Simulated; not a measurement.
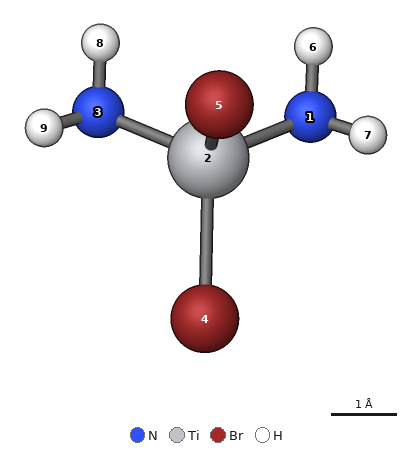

TiN₂H₄Br₂ (coarse preliminary run), before the relaxation. A ball-and-stick model, seen at a tilt.

The start comes from a force field.

Theory: RKS PBE-D4/def2-SVP.

The input:
```yaml
crystal:
  periodic: [false, false, false]
  atoms:
    - {symbol: N, position_ang: [-1.190500, 0.943800, -0.931900]}
    - {symbol: Ti, position_ang: [0.172100, -0.358500, -0.311000]}
    - {symbol: N, position_ang: [-0.104900, -0.712700, 1.681200]}
    - {symbol: Br, position_ang: [-0.004900, -2.485300, -1.582300]}
    - {symbol: Br, position_ang: [2.459100, 0.581100, -0.727300]}
    - {symbol: H, position_ang: [-1.074200, 1.885800, -0.409500]}
    - {symbol: H, position_ang: [-0.996300, 1.202400, -1.939500]}
    - {symbol: H, position_ang: [0.109500, 0.216000, 2.174600]}
    - {symbol: H, position_ang: [0.718700, -1.319000, 2.028700]}
basis:
  gaussian: {orbitals: def2-SVP}
hamiltonian: {xc: pbe, dispersion: d4}
relax: {f_tol: 0.03, max_steps: 200}
```

Run as
```bash
dft run in.yaml --threads 4 --pin off --events-out ev --progress --plain --max-ram 11315MiB
```

Q: Where does the relaxation end?

A: H9 moves most after the best rigid fit: 1.08 Å. Largest moves by element: H 1.08 Å, N 0.44 Å, Ti 0.25 Å, Br 0.20 Å. Near-neighbour distances that change, for instance: Ti2–N3 2.042 → 1.853 Å, Ti2–Br5 2.507 → 2.379 Å, N1–Ti2 1.984 → 1.860 Å, Ti2–Br4 2.484 → 2.379 Å. Among the angles between lasting bonds that change: Ti2–N3–H8 105.7° → 124.1°, Ti2–N1–H6 110.2° → 127.7°, Ti2–N3–H9 107.9° → 124.2°. The energy falls by 1.079 eV in 13 accepted moves (14 points after the start). Largest force component: 2.3 eV/Å at the start, 0.016 eV/Å at the end. The line search rejected the trial step at point 11 of the run, counted from 0. The forces were under the threshold at step 12 (counted from 0), but the run went on from there. The run took 37 s on 4 threads of Arm Neoverse V1, with other jobs on the host.

History of the run:

| step | E − E(0), eV | largest force component, eV/Å | note |
| --- | --- | --- | --- |
| 0 | 0.0000 | 2.3238 |  |
| 1 | -0.6669 | 1.3828 |  |
| 2 | -0.8767 | 0.7956 |  |
| 3 | -0.9598 | 0.5982 |  |
| 4 | -0.9901 | 0.1838 |  |
| 5 | -1.0009 | 0.1349 |  |
| 6 | -1.0039 | 0.8011 |  |
| 7 | -1.0257 | 0.7391 |  |
| 8 | -1.0617 | 0.1428 |  |
| 9 | -1.0730 | 0.0836 |  |
| 10 | -1.0774 | 0.0599 |  |
| 11 | -1.0773 | 0.2251 | rejected |
| 12 | -1.0786 | 0.0108 |  |
| 13 | -1.0787 | 0.0592 |  |
| 14 | -1.0789 | 0.0157 |  |

Final geometry:

```xyz
9

N    -0.8847    0.9404   -0.8770
Ti    0.4122   -0.2814   -0.3446
N     0.1927   -0.4621    1.4864
Br    0.0003   -2.3604   -1.4252
Br    2.5593    0.6240   -0.8252
H    -1.5787    1.4125   -0.2899
H    -0.9900    1.2267   -1.8586
H     0.7327    0.0614    2.1854
H    -0.3552   -1.2076    1.9318
```

After the run, drawn alike:

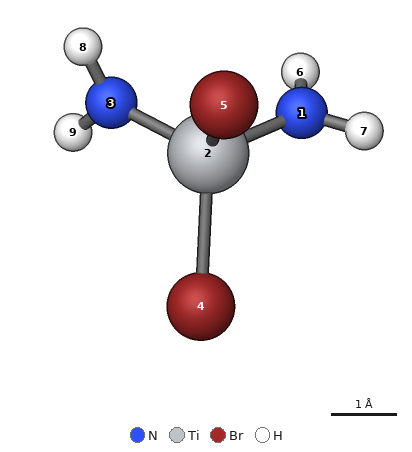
